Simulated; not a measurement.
## Run report: GaAs, single-point calculation

- system: GaAs (slab, 2 atoms in the cell)
- method: DFT, PBE, plane waves, PAW, no spin polarisation

Figures and captions count atoms from 1; the log counts them from 0 in places.

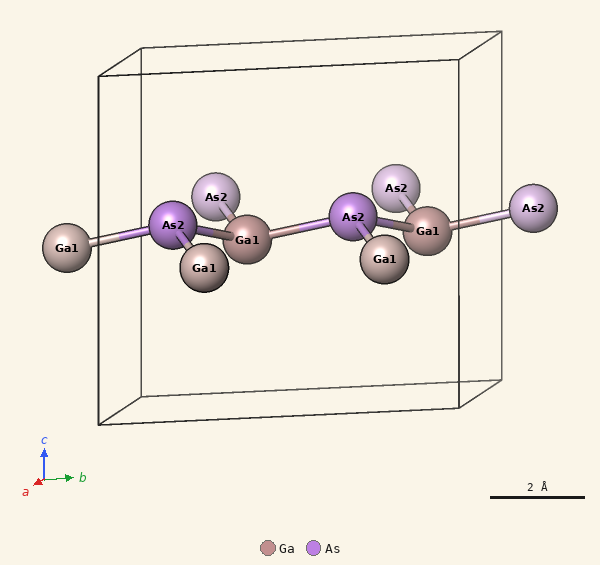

The structure (ball-and-stick view of the 1 × 2 repeat of the cell, with the vacuum cut short, seen slightly off an axis; neighbours outside the cell are drawn fainter; atoms are numbered from 1 in the order of the input). An atom can appear more than once, as a periodic image.

Input
```yaml
crystal:
  lattice:
    - [4.0437978231, -3.05e-07, 0.0]
    - [-2.0218986474, 3.5020317951, 0.0]
    - [0.0, 0.0, 24.79677592]
  atoms:
    - { symbol: Ga, position: [0.3333333333, 0.6666666667, 0.361324505] }
    - { symbol: As, position: [0.6666666667, 0.3333333333, 0.3846752177] }
  periodic: [true, true, false]
basis:
  ecutwfc: 420
kpoints:
  mp_grid: { grid: [12, 12, 1] }
hamiltonian:
  xc: pbe
scf:
  occupations: { method: tetrahedron_uncorrected }
output:
  forces: true
  eigenvalues: true
  stress: true
```

Command:
```bash
dft run input.yaml --threads 4 --pin off --max-ram 11264MiB --backend cpu --events-out ev --progress --plain --runs-dir out
```

The program's output
```
Engine: dft, x86_64-unknown-linux-gnu
Pseudopotentials: kind: paw
Pseudopotential: Ga, paw, valence charge 13, recommended cutoff 420 eV (normal), Ga.paw
Pseudopotential: As, paw, valence charge 15, recommended cutoff 420 eV (normal), As.paw
Functional definition: PBE
  parameter kappa = 0.804
  parameter beta = 0.06672455060314922
  exchange = pbe_x(kappa = kappa, mu = beta*pi^2/3)
  correlation = pbe_c(beta = beta)
Crystal: 2 atoms, lattice volume = 351.160 Å³
Basis set: ecut = 420 eV, 6839 PW (Γ), exchange–correlation on 60×60×360 points (8 copies of the dense FFT grid, shifted against one another)
Bands: 18, of which v1, the nominal top of the filled ones, is band 14 counted from 1 (13 counted from 0)
Symmetry: 6 space group operations
Space group: P3m1 (ITA 156), of the structure as read, at distance tolerance 7.1e-5 Å
k-points: 19 of 144 (time reversal used)
Non-local potential: Ga, projectors of the file, l = 0: 2, l = 1: 2, l = 2: 3, l = 3: 1
Non-local potential: As, projectors of the file, l = 0: 2, l = 1: 2, l = 2: 3, l = 3: 1
PAW form: soft (Blöchl's): semilocal exchange-correlation on the pseudo side does not see the compensation charge
PAW one-centre angular grid: Ga, 590 points (default); XC on 64 Gauss nodes
PAW one-centre angular grid: As, 590 points (default); XC on 64 Gauss nodes
Initial density: superposition of atomic densities (neutral atoms: chi_scale 0, normalization atom), corrected by the library's trained network
Initial wavefunctions: pseudopotential atomic-orbital guess
Functional: x = pbe(κ = 0.804, μ = 0.2195149727645171), c = pbe(β = 0.06672455060314922)
SCF iter   1: F=—  HF=-8639.053336 eV  |F-HF|=—  |Δ(HF+E_count)|=         —  Δρ=1.31e-3  dr2=8.37e-3  ethr=1.77e-3  ⟨swp⟩=9.6  Hψ=2184  notcnv=0
preconditioner: auto → none  [insulator: Δε(μ)=1.098 eV  Ē_g=14.309 eV  n_scr=14 (ndim 8)  ℏωp=8.4 eV  f_vac=0.807  ε∞_Penn≈1.3]
SCF iter   2: F=—  HF=-8639.051729 eV  |F-HF|=—  |Δ(HF+E_count)|=   1.61e-3  Δρ=5.47e-4  dr2=1.61e-3  ethr=2.99e-5  ⟨swp⟩=4.4  Hψ=921  notcnv=0
SCF iter   3: F=—  HF=-8639.053436 eV  |F-HF|=—  |Δ(HF+E_count)|=   1.71e-3  Δρ=3.99e-4  dr2=3.92e-3  ethr=5.74e-6  ⟨swp⟩=5.4  Hψ=757  notcnv=0  recentre
SCF iter   4: F=—  HF=-8639.052764 eV  |F-HF|=—  |Δ(HF+E_count)|=   6.71e-4  Δρ=1.34e-4  dr2=7.84e-5  ethr=5.74e-6  ⟨swp⟩=5.2  Hψ=764  notcnv=0
SCF iter   5: F=—  HF=-8639.052871 eV  |F-HF|=—  |Δ(HF+E_count)|=   1.07e-4  Δρ=5.44e-5  dr2=9.63e-6  ethr=2.80e-7  ⟨swp⟩=6.1  Hψ=838  notcnv=0
SCF iter   6: F=—  HF=-8639.052917 eV  |F-HF|=—  |Δ(HF+E_count)|=   4.60e-5  Δρ=1.01e-5  dr2=3.78e-7  ethr=3.44e-8  ⟨swp⟩=8.6  Hψ=1006  notcnv=0
iter 7 met the thresholds in force, and the SCF goes on: an eigenvalue changes by 112.79 meV, over its tolerance of 10.00 meV (output.eigenvalues, Limitations)
SCF iter   7: F=-8639.052917 eV  HF=-8639.052917 eV  |F-HF|=5.29e-8  |Δ(HF+E_count)|=   5.91e-7  Δρ=3.66e-6  dr2=3.76e-8  ethr=3.57e-10  ⟨swp⟩=6.6  Hψ=1558  notcnv=0
iter 8 met the thresholds in force, and the SCF goes on: an eigenvalue changes by 12.85 meV, over its tolerance of 10.00 meV (output.eigenvalues, Limitations)
SCF iter   8: F=-8639.052918 eV  HF=-8639.052917 eV  |F-HF|=4.04e-8  |Δ(HF+E_count)|=   3.29e-8  Δρ=1.04e-6  dr2=3.38e-9  ethr=1.34e-10  ⟨swp⟩=2.6  Hψ=1729  notcnv=0
Mixer restart at iter 8: flushing history
iter 9 met the thresholds in force, and the SCF goes on: an eigenvalue changes by 13.17 meV, over its tolerance of 10.00 meV (output.eigenvalues, Limitations)
SCF iter   9: F=-8639.052918 eV  HF=-8639.052918 eV  |F-HF|=2.86e-9  |Δ(HF+E_count)|=   4.29e-8  Δρ=4.00e-7  dr2=3.15e-9  ethr=1.21e-11  ⟨swp⟩=2.2  Hψ=1650  notcnv=0  κ⁻¹=1.0e0(r=1)
iter 10 met the thresholds in force, and the SCF goes on: an eigenvalue changes by 13.17 meV, over its tolerance of 10.00 meV (output.eigenvalues, Limitations)
SCF iter  10: F=-8639.052918 eV  HF=-8639.052918 eV  |F-HF|=4.19e-9  |Δ(HF+E_count)|=  8.37e-11  Δρ=3.96e-7  dr2=4.69e-9  ethr=1.12e-11  ⟨swp⟩=2.0  Hψ=1450  notcnv=0  κ⁻¹=1.2e-1(r=2)
SCF iter  11: F=-8639.052918 eV  HF=-8639.052918 eV  |F-HF|=4.69e-10  |Δ(HF+E_count)|=  7.26e-10  Δρ=2.04e-7  dr2=4.49e-10  ethr=1.12e-11  ⟨swp⟩=2.4  Hψ=1286  notcnv=0
SCF 1 converged in 11 iterations: F = -8639.052918 eV  dr2 = 4.49e-10
  greatest PAW one-centre occupation: 0.999 electrons in one spin orbital (limit 2), on the As atom at site 1 (counted from 0), in its partial waves of l = 2
```

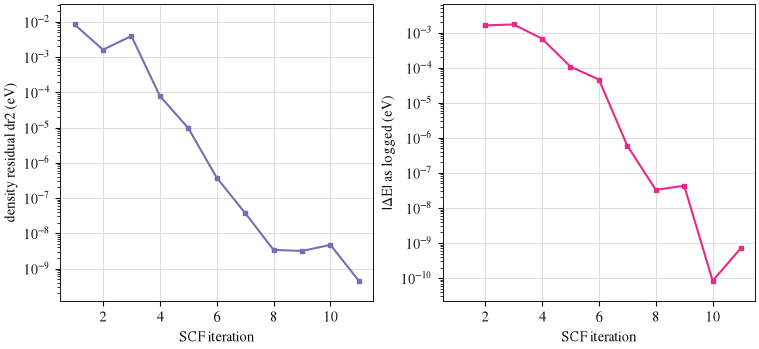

Convergence of the self-consistent field: density residual dr2 and size of the energy change against the SCF iteration. The residual comes down, with one marked jump up, by a factor of about 2.5, at step 3.

```
SCF converged after 11 iterations
an eigenvalue changed by more than its tolerance at an iteration that met the thresholds in force, so the SCF went on 4 times, its first undamped step at iteration 8: the last check found none over its tolerance
Free energy (F): -8639.052918 eV
Harris-Foulkes:  -8639.052918 eV  (|F-HF|=4.69e-10)
Internal energy: -8639.052918 eV  (E = F + TS)
E sigma→0 (E₀):  -8639.052918 eV
Fermi energy:    -5.185000 eV
--- Per-component energies (eV) ---
  E_band       = -668.417102
  E_kinetic    = 216.809752
  E_local      = -31630.654393  (includes V_loc(G=0)·N_el)
  E_nonlocal   = -246.960618
  E_hartree    = 15652.314506
  E_xc         = -147.107772
  E_vxc        = -135.415911  (∫ρ·V_xc dr)
  E_paw        = -3822.623448  (= ΣΔE_a)
  E_vpaw       = -176.825543  (= ΣTr[D̂ρ^β])
  E_aug_tail   = -0.000120  (compensation charges beyond the density's cutoff)
  E_ewald      = 11339.169176
  E_smearing   = -0.000000  (= −TS)
  E_closure    = 0.000000  (closes the sum)
  Σ components = -8639.052918   (vs F -8639.052918, Δ=0.00e0)
--- Forces (eV/Å), atoms counted from 1 ---
  atom   1  Ga     0.00000000    -0.00000000     0.00149463
  atom   2  As    -0.00000000     0.00000000    -0.00149585
  max |Σ_I F_I| component: 1.22e-6 eV/Å
--- 2D stress c σ (N/m, compression-positive) ---
        0.006901      -0.000000       0.000000
        0.000000       0.006901       0.000000
        0.000000       0.000000       0.000000
  P = ½ c Tr σ = 0.0069 N/m
--- Band table (eV; the first three rows and the last of 19) ---
  k-point 0: bands = ["-39.7060", "-39.7060", "-39.6663", "-39.6663", "-39.6615", "-19.6410", "-19.5422", "-19.5422", "-19.4831", "-19.4831", "-16.2811", "-7.6598", "-5.3145", "-5.3145", "-4.0713", "-1.7755 (-1.7755°)", "-0.2264", "-0.1688"]
  k-point 1: bands = ["-39.7060", "-39.7059", "-39.6664", "-39.6664", "-39.6614", "-19.6388", "-19.5443", "-19.5417", "-19.4841", "-19.4813", "-16.2167", "-7.6998", "-6.0491", "-5.4478", "-3.3514", "-1.6970 (-1.6970°)", "-0.3038", "-0.1388"]
  k-point 2: bands = ["-39.7060", "-39.7057", "-39.6664", "-39.6664", "-39.6613", "-19.6332", "-19.5497", "-19.5405", "-19.4868", "-19.4761", "-16.0280", "-8.1235", "-6.6737", "-5.7668", "-2.6886", "-1.5741 (-1.5741°)", "-0.2289", "0.1160"]
  k-point 18: bands = ["-39.7055", "-39.7054", "-39.6666", "-39.6665", "-39.6607", "-19.6072", "-19.5696", "-19.5418", "-19.4954", "-19.4555", "-14.6195", "-11.1017", "-8.3157", "-5.1850", "-3.3628", "0.2673", "1.2868", "1.9662"]
  ° read free of the cell's end (the report's vacuum.weakly_bound_levels)
```

Results in brief

| quantity | value |
| --- | --- |
| outcome | converged |
| electrons treated | 28 |
| free energy | −8639.0529 eV |
| Fermi energy | −5.185 eV |
| gap on the k-point mesh | 1.11 eV |
| largest force (length of the vector) | 0.001 eV/Å |
| hardware | 4 threads of Intel Xeon (Sapphire Rapids), 192 GiB of memory available, shared host |
| wall time | 6.8 s (CPU time 24 s) |
| peak memory | 0.63 GiB |

Settings chosen away from the usual ones: scf.occupations.width removed; scf.occupations.method set to tetrahedron_uncorrected (from gaussian).
